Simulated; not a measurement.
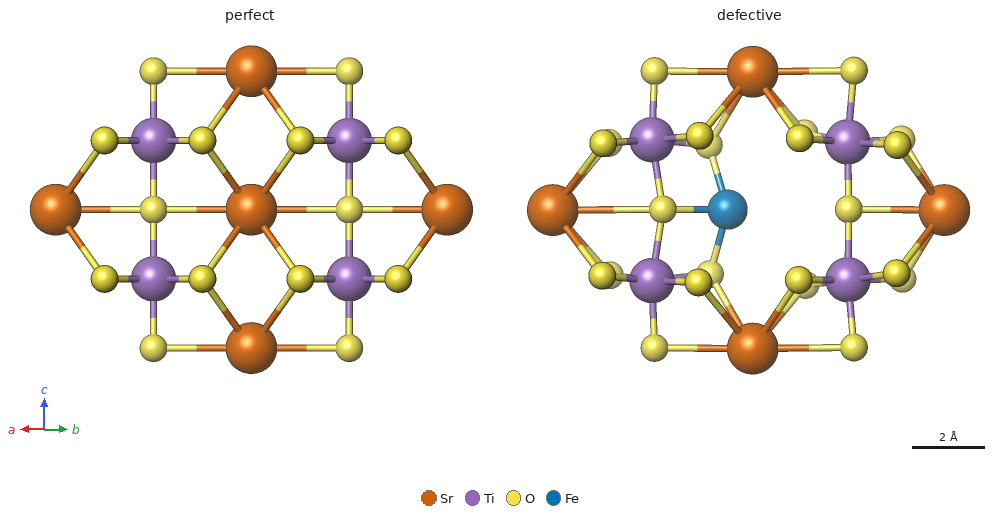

Left: perfect SrTiO3. Right: the same region with one point defect, after relaxing the atoms in a supercell of 40 sites. A ball-and-stick model of the atoms within 6.0 Å of one point, in a slice 5.0 Å thick across the line of sight, seen along [110].

The calculation used an electronic-structure code, DFT, PBEsol, PAW, plane waves. Set-up: plane-wave cutoff 420 eV; k-point mesh 1 × 1 × 1; mesh shifted by (0.25, 0.25, 0.25); collinear spin. Fermi-Dirac smearing of 0.01 eV. A uniform background neutralises the charged cell. The axes drawn are those of the host's conventional cell.

### What kind of defect was made?

A strontium atom is replaced by iron.

The charge state of the cell is +1.

### What does the relaxation do around it?

In the host the Sr atom has 12 O at 2.75 Å; the Fe atom ends with 4 O at 1.94 to 1.97 Å. Of the host's atoms, an oxygen atom moves furthest from its site, by 0.34 Å. The Fe atom itself moves 0.94 Å from where it was put. The cell's net moment is 5.00 μB.

Limits of the set-up: the periodic images lie only 7.8 Å apart, so the values are limited by the cell's size; the cell is charged, on a uniform background, and energies carry no finite-size correction.

A run of the PBEsol relaxation behind this (40 atoms in its input) took 2 min on 7 threads of Arm Neoverse V2. Launch command: `dft run in.yaml --threads 7 --pin off --max-ram 13300MiB --runs-dir r --events-out ev --progress --plain`. The machine was shared with other jobs. The program was a development build.
